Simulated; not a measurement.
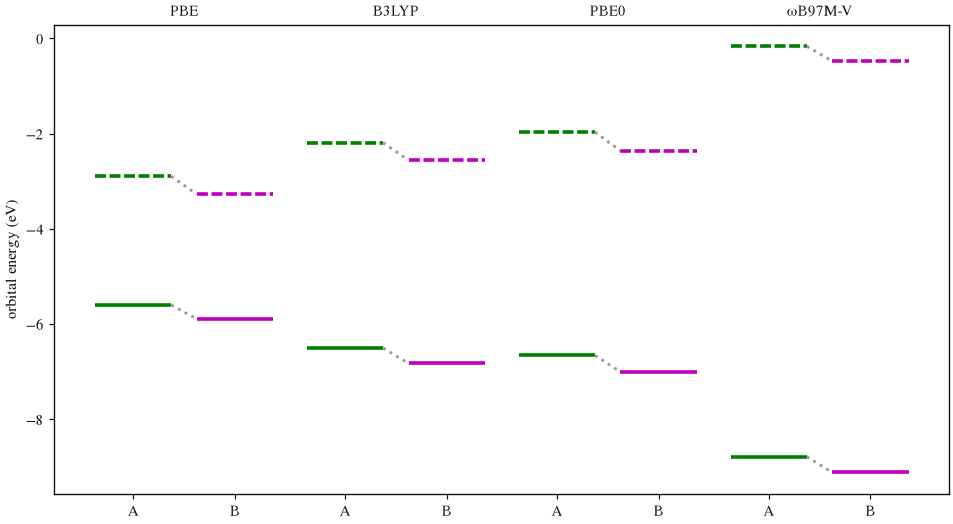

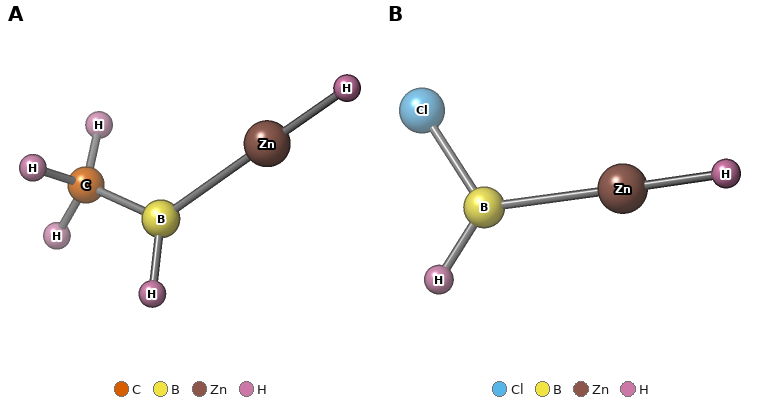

One change: A, CH₅BZn (SMILES C[BH][ZnH]), becomes B, ZnBH₂Cl (SMILES Cl[BH][ZnH]). CH₃ on B is replaced by Cl. HOMO (solid) and LUMO (dashed) computed in def2-TZVPP at PBE0-D4/def2-TZVP geometries, both minima by their frequencies, gas phase.

Question: What does the change do to HOMO and LUMO?

Answer: PBE: the HOMO falls by 0.29 eV, the LUMO falls by 0.38 eV, and the separation goes from 2.71 to 2.62 eV. B3LYP: the HOMO falls by 0.32 eV, the LUMO falls by 0.37 eV, and the separation goes from 4.31 to 4.27 eV. PBE0: the HOMO falls by 0.34 eV, the LUMO falls by 0.39 eV, and the separation goes from 4.69 to 4.64 eV. ωB97M-V: the HOMO falls by 0.33 eV, the LUMO falls by 0.31 eV, and the separation goes from 8.62 to 8.64 eV.

Question: Do the functionals agree on the effect?

Answer: They agree on the direction for both levels; the HOMO shift lies between −0.34 and −0.29 eV and the LUMO shift between −0.39 and −0.31 eV, while the separations themselves differ by up to 6.0 eV between functionals.
